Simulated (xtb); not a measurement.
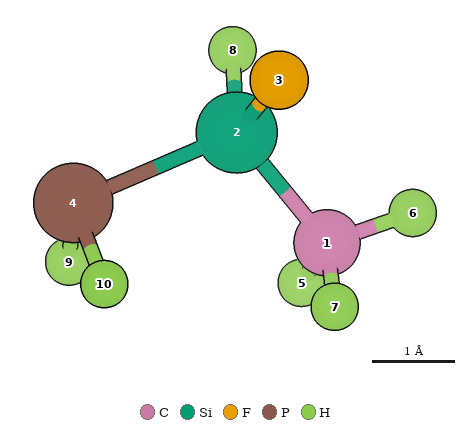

*The input geometry (ball-and-stick view, seen at a tilt; atoms are numbered from 1 in the order of the input).*

# Geometry relaxation of CH6FPSi (part 1 of 4)

System: CH6FPSi.
Method: GFN2-xTB (xtb 6.7.1).

The geometry: force field.

Input (coord)
```
$coord
      0.087116374345      2.331166147338      0.146453774658  c
     -0.673309418204     -0.766472916148      1.379689043589  si
      0.953933747711     -1.192795129864      3.835010197316  f
      0.531957904082     -3.624305734420     -1.474364322433  p
     -1.093206563096      2.782054800674     -1.624030631503  h
     -0.490383929340      3.906441844826      1.503277132140  h
      2.048085173869      2.649207054113     -0.335615359734  h
     -3.307020718095     -1.020074162073      2.008400925252  h
     -0.749465381027     -2.445116632653     -3.497883056682  h
      2.849329050711     -2.716859249374     -1.935646469454  h
$end
```

File .CHRG
```
0
```

File .UHF
```
0
```

Machine: 1 thread of Intel Xeon (Granite Rapids), 16 GiB of memory available, shared host.

Launched with:
```bash
xtb coord --ohess --json > coord.out
```

What the program printed
```
* xtb version 6.7.1
   ID    Z sym.   atoms
    1    6 c      1
    2   14 si     2
    3    9 f      3
    4   15 p      4
    5    1 h      5-10

           -------------------------------------------------
          |                Calculation Setup                |
           -------------------------------------------------

          program call               : xtb coord --ohess --json
          coordinate file            : coord
          omp threads                :                     1

           -------------------------------------------------
          |                 G F N 2 - x T B                 |
           -------------------------------------------------

      * Hamiltonian:
        H0-scaling (s, p, d)           1.850000    2.230000    2.230000
        zeta-weighting                 0.500000
      * Dispersion:
        s8                             2.700000
        a1                             0.520000
        a2                             5.000000
        s9                             5.000000
      * Repulsion:
        kExp                           1.500000    1.000000
        rExp                           1.000000
      * Coulomb:
        alpha                          2.000000
        third order                    shell-resolved
        anisotropic                    true
        a3                             3.000000
        a5                             4.000000
        cn-shift                       1.200000
        cn-exp                         4.000000
        max-rad                        5.000000

          ...................................................
          :                      SETUP                      :
          :.................................................:
          :  # basis functions                  34          :
          :  # atomic orbitals                  32          :
          :  # shells                           16          :
          :  # electrons                        26          :
          :  max. iterations                   250          :
          :  Hamiltonian                  GFN2-xTB          :
          :  restarted?                      false          :
          :  GBSA solvation                  false          :
          :  PC potential                    false          :
          :  electronic temp.          300.0000000     K    :
          :  accuracy                    1.0000000          :
          :  -> integral cutoff          0.2500000E+02      :
          :  -> integral neglect         0.1000000E-07      :
          :  -> SCF convergence          0.1000000E-05 Eh   :
          :  -> wf. convergence          0.1000000E-03 e    :
          :  Broyden damping             0.4000000          :
          :  net charge                          0          :
          :  unpaired electrons                  0          :
          ...................................................

 iter      E             dE          RMSdq      gap      omega  full diag
   1    -14.2417339 -0.142417E+02  0.643E+00    4.62       0.0  T
   2    -14.3251897 -0.834558E-01  0.275E+00    4.63       1.0  T
   3    -14.3312495 -0.605987E-02  0.203E+00    4.73       1.0  T
   4    -14.3367069 -0.545735E-02  0.922E-01    4.69       1.0  T
   5    -14.3365070  0.199903E-03  0.511E-01    4.74       1.0  T
   6    -14.3369483 -0.441276E-03  0.191E-01    4.72       1.0  T
   7    -14.3369693 -0.210468E-04  0.679E-02    4.72       1.0  T
   8    -14.3369699 -0.645007E-06  0.216E-02    4.72       1.5  T
   9    -14.3369697  0.204786E-06  0.157E-02    4.72       2.0  T
  10    -14.3369705 -0.796889E-06  0.301E-03    4.72      10.5  T
  11    -14.3369705 -0.458666E-09  0.149E-03    4.72      21.2  T
  12    -14.3369705 -0.574255E-09  0.786E-04    4.72      40.2  T
  13    -14.3369705 -0.151615E-08  0.154E-04    4.72     205.5  T

   *** convergence criteria satisfied after 13 iterations ***

         #    Occupation            Energy/Eh            Energy/eV
      -------------------------------------------------------------
         1        2.0000           -0.8674679             -23.6050
       ...           ...                  ...                  ...
         7        2.0000           -0.5128560             -13.9555
         8        2.0000           -0.4845103             -13.1842
         9        2.0000           -0.4778993             -13.0043
        10        2.0000           -0.4689807             -12.7616
        11        2.0000           -0.4392187             -11.9517
        12        2.0000           -0.4311730             -11.7328
        13        2.0000           -0.3790416             -10.3142 (HOMO)
        14                         -0.2055502              -5.5933 (LUMO)
        15                         -0.1806430              -4.9155
        16                         -0.1713578              -4.6629
        17                         -0.1528233              -4.1585
        18                         -0.1158516              -3.1525
       ...                                ...                  ...
        32                          1.0768802              29.3034
      -------------------------------------------------------------
                  HL-Gap            0.1734915 Eh            4.7209 eV
             Fermi-level           -0.2922959 Eh           -7.9538 eV

 SCC (total)                   0 d,  0 h,  0 min,  0.005 sec
 SCC setup                      ...        0 min,  0.000 sec (  1.410%)
 Dispersion                     ...        0 min,  0.000 sec (  0.623%)
 classical contributions        ...        0 min,  0.000 sec (  0.254%)
 integral evaluation            ...        0 min,  0.001 sec ( 16.034%)
 iterations                     ...        0 min,  0.002 sec ( 50.882%)
 molecular gradient             ...        0 min,  0.001 sec ( 29.609%)
 printout                       ...        0 min,  0.000 sec (  1.062%)

         :::::::::::::::::::::::::::::::::::::::::::::::::::::
         ::                     SUMMARY                     ::
         :::::::::::::::::::::::::::::::::::::::::::::::::::::
         :: total energy             -14.217639450845 Eh    ::
         :: gradient norm              0.105438971680 Eh/a0 ::
         :: HOMO-LUMO gap              4.720942732026 eV    ::
         ::.................................................::
         :: SCC energy               -14.336964825042 Eh    ::
         :: -> isotropic ES            0.027992184310 Eh    ::
         :: -> anisotropic ES          0.001339955934 Eh    ::
         :: -> anisotropic XC          0.004042914544 Eh    ::
         :: -> dispersion             -0.005755902291 Eh    ::
         :: repulsion energy           0.119325374196 Eh    ::
         :: add. restraining           0.000000000000 Eh    ::
         :: total charge               0.000000000000 e     ::
         :::::::::::::::::::::::::::::::::::::::::::::::::::::

      -----------------------------------------------------------
     |                   =====================                   |
     |                        A N C O P T                        |
     |                   =====================                   |
     |               Approximate Normal Coordinate               |
     |                Rational Function Optimizer                |
      -----------------------------------------------------------
      -----------------------------------------------------------
     |                   =====================                   |
     |                        A N C O P T                        |
     |                   =====================                   |
     |               Approximate Normal Coordinate               |
     |                Rational Function Optimizer                |
      -----------------------------------------------------------

          ...................................................
          :                      SETUP                      :
          :.................................................:
          :   optimization level            normal          :
          :   max. optcycles                   200          :
          :   ANC micro-cycles                  20          :
          :   degrees of freedom                24          :
          :.................................................:
          :   RF solver                   davidson          :
          :   write xtbopt.log                true          :
          :   linear?                        false          :
          :   energy convergence         0.5000000E-05 Eh   :
          :   grad. convergence          0.1000000E-02 Eh/α :
          :   maxmium RF displ.          1.0000000          :
          :   Hlow (freq-cutoff)         0.1000000E-01      :
          :   Hmax (freq-cutoff)         5.0000000          :
          :   S6 in model hess.         20.0000000          :
          ...................................................

generating ANC from exact Hessian ...
Using Lindh-Hessian (1995)
 Shifting diagonal of input Hessian by    9.3130827458166761E-003
 Lowest  eigenvalues of input Hessian
    0.000000    0.000000    0.000000    0.000000    0.000000    0.000000
    0.010000    0.011046    0.011588    0.014604    0.015197    0.021677
    0.030285    0.039133    0.055899    0.060983    0.066092    0.072816
 Highest eigenvalues
    0.613358    0.826338    0.882083    0.990493    1.137444    1.805443

........................................................................
.............................. CYCLE    1 ..............................
........................................................................

 iter      E             dE          RMSdq      gap      omega  full diag
   1    -14.3369705 -0.143370E+02  0.101E-04    4.72       0.0  T
   2    -14.3369705 -0.193516E-10  0.492E-05    4.72     642.5  T
   3    -14.3369705 -0.760636E-11  0.297E-05    4.72    1063.8  T
     SCC iter.                  ...        0 min,  0.001 sec
     gradient                   ...        0 min,  0.001 sec
 * total energy  :   -14.2176395 Eh     change       -0.6130207E-11 Eh
   gradient norm :     0.1054385 Eh/α   predicted     0.0000000E+00 (-100.00%)
   displ. norm   :     0.3191113 α      lambda       -0.1671052E-01
   maximum displ.:     0.1947615 α      in ANC's #9, #4, #12, ...

........................................................................
.............................. CYCLE    2 ..............................
........................................................................

 iter      E             dE          RMSdq      gap      omega  full diag
   1    -14.3395660 -0.143396E+02  0.894E-01    4.84       0.0  T
   2    -14.3398616 -0.295633E-03  0.489E-01    4.85       1.0  T
   3    -14.3398361  0.255767E-04  0.231E-01    4.85       1.0  T
   4    -14.3398903 -0.541949E-04  0.111E-01    4.85       1.0  T
   5    -14.3399123 -0.220386E-04  0.447E-02    4.85       1.0  T
   6    -14.3399126 -0.306755E-06  0.242E-02    4.85       1.3  T
   7    -14.3399128 -0.148282E-06  0.785E-03    4.85       4.0  T
   8    -14.3399128 -0.118385E-07  0.311E-03    4.85      10.2  T
   9    -14.3399128 -0.206699E-08  0.115E-03    4.85      27.4  T
  10    -14.3399128 -0.102331E-09  0.400E-04    4.85      79.2  T
  11    -14.3399128 -0.125555E-09  0.150E-04    4.85     210.4  T
     SCC iter.                  ...        0 min,  0.002 sec
     gradient                   ...        0 min,  0.001 sec
 * total energy  :   -14.2274112 Eh     change       -0.9771702E-02 Eh
   gradient norm :     0.0416143 Eh/α   predicted    -0.9206094E-02 (  -5.79%)
   displ. norm   :     0.3046822 α      lambda       -0.5126092E-02
   maximum displ.:     0.1747696 α      in ANC's #2, #4, #5, ...

........................................................................
.............................. CYCLE    3 ..............................
........................................................................

 iter      E             dE          RMSdq      gap      omega  full diag
   1    -14.3445610 -0.143446E+02  0.612E-01    4.68       0.0  T
   2    -14.3446145 -0.535168E-04  0.384E-01    4.68       1.0  T
   3    -14.3446151 -0.621916E-06  0.132E-01    4.68       1.0  T
   4    -14.3446169 -0.174165E-05  0.454E-02    4.68       1.0  T
   5    -14.3446223 -0.541443E-05  0.250E-02    4.68       1.3  T
   6    -14.3446234 -0.115022E-05  0.811E-03    4.68       3.9  T
   7    -14.3446234 -0.757316E-08  0.253E-03    4.68      12.5  T
   8    -14.3446234 -0.170047E-08  0.117E-03    4.68      27.1  T
   9    -14.3446234 -0.317073E-09  0.255E-04    4.68     123.9  T
  10    -14.3446234 -0.124789E-10  0.873E-05    4.68     362.1  T
     SCC iter.                  ...        0 min,  0.002 sec
     gradient                   ...        0 min,  0.001 sec
 * total energy  :   -14.2289190 Eh     change       -0.1507887E-02 Eh
   gradient norm :     0.0201880 Eh/α   predicted    -0.2800976E-02 (  85.76%)
   displ. norm   :     0.1762290 α      lambda       -0.1392007E-02
   maximum displ.:     0.1274628 α      in ANC's #4, #3, #2, ...

........................................................................
.............................. CYCLE    4 ..............................
........................................................................

 iter      E             dE          RMSdq      gap      omega  full diag
   1    -14.3420412 -0.143420E+02  0.440E-01    4.78       0.0  T
   2    -14.3420663 -0.250405E-04  0.257E-01    4.79       1.0  T
   3    -14.3420511  0.151786E-04  0.122E-01    4.79       1.0  T
   4    -14.3420724 -0.212652E-04  0.440E-02    4.80       1.0  T
   5    -14.3420728 -0.394966E-06  0.232E-02    4.80       1.4  T
   6    -14.3420732 -0.462656E-06  0.999E-03    4.80       3.2  T
   7    -14.3420732 -0.180508E-07  0.321E-03    4.80       9.8  T
   8    -14.3420732 -0.956303E-09  0.167E-03    4.80      18.9  T
   9    -14.3420732 -0.116282E-08  0.345E-04    4.80      91.7  T
  10    -14.3420732 -0.204512E-10  0.123E-04    4.80     256.6  T
     SCC iter.                  ...        0 min,  0.002 sec
     gradient                   ...        0 min,  0.001 sec
 * total energy  :   -14.2296338 Eh     change       -0.7148055E-03 Eh
   gradient norm :     0.0085237 Eh/α   predicted    -0.7176205E-03 (   0.39%)
   displ. norm   :     0.1150514 α      lambda       -0.2577383E-03
   maximum displ.:     0.0995659 α      in ANC's #2, #5, #8, ...

........................................................................
.............................. CYCLE    5 ..............................
........................................................................

 iter      E             dE          RMSdq      gap      omega  full diag
   1    -14.3405838 -0.143406E+02  0.186E-01    4.80       0.0  T
   2    -14.3405875 -0.371133E-05  0.117E-01    4.80       1.0  T
   3    -14.3405871  0.435386E-06  0.405E-02    4.80       1.0  T
   4    -14.3405877 -0.635658E-06  0.142E-02    4.81       2.2  T
   5    -14.3405883 -0.515937E-06  0.604E-03    4.80       5.2  T
   6    -14.3405883 -0.655832E-07  0.242E-03    4.80      13.1  T
   7    -14.3405883 -0.907756E-09  0.113E-03    4.80      28.0  T
   8    -14.3405883 -0.375294E-09  0.340E-04    4.80      93.1  T
   9    -14.3405883 -0.294040E-10  0.103E-04    4.80     307.7  T
     SCC iter.                  ...        0 min,  0.002 sec
     gradient                   ...        0 min,  0.001 sec
 * total energy  :   -14.2297581 Eh     change       -0.1242364E-03 Eh
   gradient norm :     0.0053629 Eh/α   predicted    -0.1305751E-03 (   5.10%)
   displ. norm   :     0.0955904 α      lambda       -0.1262320E-03
   maximum displ.:     0.0725639 α      in ANC's #2, #5, #3, ...

........................................................................
.............................. CYCLE    6 ..............................
........................................................................

 iter      E             dE          RMSdq      gap      omega  full diag
   1    -14.3403838 -0.143404E+02  0.122E-01    4.77       0.0  T
   2    -14.3403862 -0.233124E-05  0.704E-02    4.77       1.0  T
   3    -14.3403865 -0.307925E-06  0.220E-02    4.77       1.4  T
   4    -14.3403865 -0.225027E-07  0.636E-03    4.77       5.0  T
   5    -14.3403865 -0.140595E-07  0.285E-03    4.77      11.1  T
   6    -14.3403865 -0.730195E-08  0.150E-03    4.77      21.0  T
   7    -14.3403865 -0.403197E-08  0.492E-04    4.77      64.3  T
   8    -14.3403865  0.687450E-12  0.215E-04    4.77     146.8  T
     SCC iter.                  ...        0 min,  0.001 sec
     gradient                   ...        0 min,  0.001 sec
 * total energy  :   -14.2298338 Eh     change       -0.7570280E-04 Eh
   gradient norm :     0.0032234 Eh/α   predicted    -0.6369316E-04 ( -15.86%)
   displ. norm   :     0.0694342 α      lambda       -0.5226251E-04
   maximum displ.:     0.0540628 α      in ANC's #2, #1, #8, ...
```

The xtb run behind this (10 atoms in its input) took 0.28 s of wall time on one thread of Intel Xeon 6975P-C (Granite Rapids). The machine was shared with other jobs, which can slow a run.
